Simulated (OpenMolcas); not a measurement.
# Cm⁴⁺ complex: multiconfigurational calculation (part 2 of 2)

The same run, continued: Cm⁴⁺ with 6 ligands (F; octahedron, 2.16 Å), neutralised by 6 outer point charges of +0.33 e, whose field is part of the energies. Method: state-averaged CASSCF, active space 6 electrons in the shell 5f, basis ANO-RCC-VTZP on the metal and ANO-RCC-VTZP on the ligands, DKH2 scalar Hamiltonian, spin-orbit coupling by RASSI with atomic mean-field integrals (OpenMolcas).

**Log (extracts), continued**
```
--- RASSI ---
SPIN-FREE ENERGIES:
  (Shifted by EMIN (a.u.) =     -31789.4339612883)

 SF State       Relative EMIN(au)   Rel lowest level(eV)    D:o, cm**(-1)

     1             0.0000000000        0.0000000000              0.0000
     2             0.0000000000        0.0000000000              0.0000
     3             0.0000000000        0.0000000000              0.0000
     4             0.0126925032        0.3453806059           2785.6825
     5             0.0126925032        0.3453806059           2785.6825
     6             0.0126925032        0.3453806059           2785.6825
     7             0.0171785275        0.4674515467           3770.2510
     8             0.0915260570        2.4905508882          20087.6476
     9             0.0915260570        2.4905508882          20087.6476
    10             0.0915260570        2.4905508882          20087.6476
    11             0.0950574571        2.5866451802          20862.7004
    12             0.0950574571        2.5866451802          20862.7004
    13             0.0973116918        2.6479860317          21357.4477
    14             0.0973116918        2.6479860317          21357.4477
    15             0.0973116918        2.6479860317          21357.4477
    16             0.1003251651        2.7299868169          22018.8286
    17             0.1003251651        2.7299868169          22018.8286
    18             0.1005265555        2.7354669293          22063.0287
    19             0.1005265555        2.7354669293          22063.0287
    20             0.1005265555        2.7354669293          22063.0287
    21             0.1049295904        2.8552796132          23029.3832
    22             0.1049295904        2.8552796132          23029.3832
    23             0.1049295904        2.8552796132          23029.3832
    24             0.1085254133        2.9531269397          23818.5751
    25             0.1085354329        2.9533995872          23820.7741
    26             0.1085354329        2.9533995872          23820.7741
    27             0.1085354329        2.9533995872          23820.7741
    28             0.1089769385        2.9654135651          23917.6734
    29             0.1089769385        2.9654135651          23917.6734
    30             0.1158570234        3.1526302120          25427.6775
    31             0.1158570234        3.1526302120          25427.6775
    32             0.1158570234        3.1526302120          25427.6775
    33             0.1159781832        3.1559271379          25454.2690
    34             0.1159781832        3.1559271379          25454.2690
    35             0.1164159491        3.1678393561          25550.3475
    36             0.1184027690        3.2219034802          25986.4041
    37             0.1184027690        3.2219034802          25986.4041
    38             0.1184027690        3.2219034802          25986.4041
    39             0.1196960291        3.2570948796          26270.2419
    40             0.1196960291        3.2570948796          26270.2419
Eigenvalues of complex Hamiltonian:
   -----------------------------------
  (Shifted by EMIN (a.u.) =     -31789.4339612883)

 SO State       Relative EMIN(au)   Rel lowest level(eV)    D:o, cm**(-1)

     1            -0.0623365522        0.0000000000              0.0000
     2            -0.0515139976        0.2944967142           2375.2762
     3            -0.0515139975        0.2944967171           2375.2762
     4            -0.0515139974        0.2944967207           2375.2762
     5            -0.0395466564        0.6201446567           5001.8040
     6            -0.0395466563        0.6201446595           5001.8040
     7            -0.0360740789        0.7146383059           5763.9467
     8            -0.0360740788        0.7146383089           5763.9467
     9            -0.0360740787        0.7146383118           5763.9467
    10            -0.0247431624        1.0229682518           8250.7954
    11            -0.0247431623        1.0229682541           8250.7954
    12            -0.0247431621        1.0229682585           8250.7954
    13            -0.0243030075        1.0349454756           8347.3982
    14            -0.0238624958        1.0469324098           8444.0794
    15            -0.0238624958        1.0469324093           8444.0793
    16            -0.0238624958        1.0469324104           8444.0794
    17            -0.0157262313        1.2683314468          10229.7830
    18            -0.0157262311        1.2683314503          10229.7830
    19            -0.0157262310        1.2683314543          10229.7831
    20            -0.0110634671        1.3952117235          11253.1415
    21            -0.0110634670        1.3952117253          11253.1415
    22            -0.0110634671        1.3952117246          11253.1415
    23            -0.0110379428        1.3959062746          11258.7434
    24            -0.0110379429        1.3959062723          11258.7434
    25            -0.0107237938        1.4044547059          11327.6911
    26            -0.0053138645        1.5516663794          12515.0334
    27            -0.0053138646        1.5516663782          12515.0333
    28            -0.0053138645        1.5516663816          12515.0334
    29            -0.0039541666        1.5886656461          12813.4526
    30            -0.0039541665        1.5886656488          12813.4526
    31            -0.0039541665        1.5886656481          12813.4526
    32            -0.0033004579        1.6064539651          12956.9250
    33            -0.0033004578        1.6064539676          12956.9251
    34             0.0020688348        1.7525598630          14135.3486
    35             0.0020688348        1.7525598614          14135.3486
    36             0.0020688349        1.7525598647          14135.3486
    37             0.0045458820        1.8199637498          14678.9976
    38             0.0050409175        1.8334343524          14787.6453
    39             0.0050409178        1.8334343598          14787.6454
    40             0.0050409179        1.8334343640          14787.6454
    41             0.0053465894        1.8417521097          14854.7326
Weights of the five most important spin-orbit-free states for each spin-orbit state.

 SO State  Total energy (au)           Spin-free states, spin, and weights
 -------------------------------------------------------------------------------------------------------
    1        -0.062337       1 3.0  0.1134    2 3.0  0.1134    3 3.0  0.1134    4 3.0  0.0646    5 3.0  0.0646
    2        -0.051514       1 3.0  0.2139    2 3.0  0.2139    8 2.0  0.1005    6 3.0  0.0763    5 3.0  0.0761
    3        -0.051514       3 3.0  0.2139    1 3.0  0.2137   10 2.0  0.0880    5 3.0  0.0763    4 3.0  0.0763
    4        -0.051514       3 3.0  0.2139    2 3.0  0.2137    9 2.0  0.0880    6 3.0  0.0763    4 3.0  0.0761
    5        -0.039547       1 3.0  0.2563    2 3.0  0.2076    3 3.0  0.1936    5 3.0  0.1127    6 3.0  0.0409
    6        -0.039547       3 3.0  0.2447    2 3.0  0.2307    1 3.0  0.1821    4 3.0  0.0950    6 3.0  0.0764
    7        -0.036074       1 3.0  0.4022    6 3.0  0.1225    4 3.0  0.1191    7 3.0  0.0736    2 3.0  0.0569
    8        -0.036074       2 3.0  0.4022    5 3.0  0.1226    4 3.0  0.1223    7 3.0  0.0736    1 3.0  0.0569
    9        -0.036074       3 3.0  0.4025    6 3.0  0.1224    5 3.0  0.1190    7 3.0  0.0736    2 3.0  0.0567
   10        -0.024743       1 3.0  0.2595    2 3.0  0.2595    7 3.0  0.1197    6 3.0  0.1063    5 3.0  0.1033
   11        -0.024743       3 3.0  0.2595    1 3.0  0.2593    7 3.0  0.1197    5 3.0  0.1065    4 3.0  0.1062
   12        -0.024743       3 3.0  0.2595    2 3.0  0.2593    7 3.0  0.1197    6 3.0  0.1064    4 3.0  0.1034
```

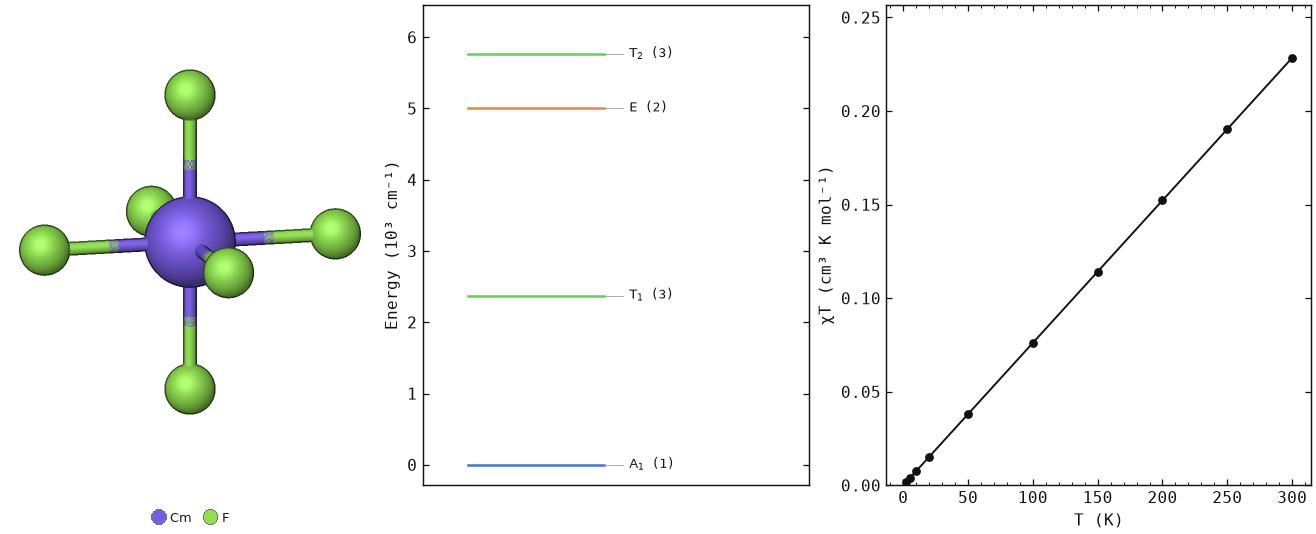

Fig. 1: Cm⁴⁺ (5f⁶) with 6 ligands, F⁻, at 2.16 Å (arrangement: octahedron, Oh), neutralised by outer point charges of +0.33 e, and its levels and susceptibility. Labels give the representation in O, Td, D4 or D3 as the site allows (double group for half-integer spin) where it could be assigned and, in brackets, the degeneracy; spin-free states, where drawn, share the zero of the spin-orbit levels. Powder susceptibility by Van Vleck's formula. The ground level is A₁, non-degenerate, 59 % from states of spin multiplicity 7 (of the 140 states of multiplicity 5, 88 enter the spin-orbit step). The next level lies at 2,380 cm⁻¹ (T₁). χT is close to 0 cm³ K mol⁻¹ at 2 K and 0.228 at 300 K, an effective moment of 1.35 μB. The active orbitals hold 96 to 100 % metal character (Löwdin), and the Mulliken charge of the metal is +2.81.

**Input file**
```
&GATEWAY
Coord
7

Cm 0.0 0.0 0.0
F 2.160000 0.000000 0.000000
F 0.000000 2.160000 0.000000
F -2.160000 0.000000 0.000000
F 0.000000 -2.160000 0.000000
F 0.000000 0.000000 2.160000
F 0.000000 0.000000 -2.160000
Basis=Cm.ANO-RCC-VTZP,F.ANO-RCC-VTZP
Group=XYZ
NoMove
AngMom=0.0 0.0 0.0
AMFI
RICD
XField
3 Angstrom 0
4.560000 0.000000 0.000000 0.333333
0.000000 4.560000 0.000000 0.333333
0.000000 0.000000 4.560000 0.333333
&SEWARD
&RASSCF
FileOrb=start.orb
Symmetry=1
Spin=7
nActEl=6 0 0
Inactive=36 37
Ras2=0 7
CIRoot=7 7 1
SDav=7
CIMx=300
Iter=150 100
PrWF=0.3
OrbListing=Nothing
MaxOrb=0
LevShft=1.0
>>> COPY $Project.JobIph JOB001
&RASSCF
FileOrb=start.orb
Symmetry=1
Spin=5
nActEl=6 0 0
Inactive=36 37
Ras2=0 7
CIRoot=140 140 1
SDav=140
CIMx=300
Iter=150 100
PrWF=0.3
OrbListing=Nothing
MaxOrb=0
CIOnly
LevShft=1.0
>>> COPY $Project.JobIph JOB002
&RASSCF
FileOrb=start.orb
Symmetry=1
Spin=3
nActEl=6 0 0
Inactive=36 37
Ras2=0 7
CIRoot=162 162 1
SDav=588
CIMx=300
Iter=150 100
PrWF=0.3
OrbListing=Nothing
MaxOrb=0
CIOnly
LevShft=1.0
>>> COPY $Project.JobIph JOB003
&RASSCF
FileOrb=start.orb
Symmetry=1
Spin=1
nActEl=6 0 0
Inactive=36 37
Ras2=0 7
CIRoot=162 162 1
SDav=490
CIMx=300
Iter=150 100
PrWF=0.3
OrbListing=Nothing
MaxOrb=0
CIOnly
LevShft=1.0
>>> COPY $Project.JobIph JOB004
&RASSI
NrOfJobIphs=3 7 88 73
1 2 3 4 5 6 7
1 2 3 4 5 6 7 8 9 10 11 12 13 14 15 16 17 18 19 20 21 22 23 24 25 26 27
28 29 30 31 32 33 34 35 36 37 38 39 40 41 42 43 44 45 46 47 48 49 50 51
52 53 54 55 56 57 58 59 60 61 62 63 64 65 66 67 68 69 70 71 72 73 74 75
76 77 78 79 80 81 82 83 84 85 86 87 88
1 2 3 4 5 6 7 8 9 10 11 12 13 14 15 16 17 18 19 20 21 22 23 24 25 26 27
28 29 30 31 32 33 34 35 36 37 38 39 40 41 42 43 44 45 46 47 48 49 50 51
52 53 54 55 56 57 58 59 60 61 62 63 64 65 66 67 68 69 70 71 72 73
IphNames
JOB001
JOB002
JOB003
EJob
SpinOrbit
DIPRint=1.0
SOCoupling=1000.0
Subsets=2
Property=9
'ANGMOM' 1 'ANGMOM' 2 'ANGMOM' 3 'MLTPL  1' 1 'MLTPL  1' 2 'MLTPL  1' 3
'AMFI' 1 'AMFI' 2 'AMFI' 3
SOProperty=3
'ANGMOM' 1 'ANGMOM' 2 'ANGMOM' 3
```

The file start.orb holds starting orbitals from an earlier step. A driver script formed the levels outside the program, from RASSI's spin-orbit matrix and the active-space energies, averaged over the components of each term or state.

Launched with:
```bash
OMP_NUM_THREADS=1 MOLCAS_MEM=3686 MOLCAS_PROJECT=a pymolcas a.inp > a.log  # once for each step of the input, in one work folder
```

**Results in brief**

- outcome: converged
- energy of the lowest spin-free term: −31789.43396 hartree
- energy of the lowest spin-orbit level: −31789.49630 hartree
- largest spread among components of a term: 0.0 cm⁻¹
- hardware: 1 thread of Intel Xeon @ 2.50GHz (Skylake/Cascade Lake), 16 GiB of memory available, shared host
- wall time: 7.4 min
- peak memory: 1.1 GiB

**Remarks**

Without dynamic correlation the splittings between terms come out too large, often by 20 to 50 %. Limits: high states of lower spin cut, order of 5f levels may be wrong; covalent bonds, ligand orbitals missing from the active space; distances are set from ionic radii, not optimised; spin-free states above about 40,000 cm⁻¹ are left out of the spin-orbit step.
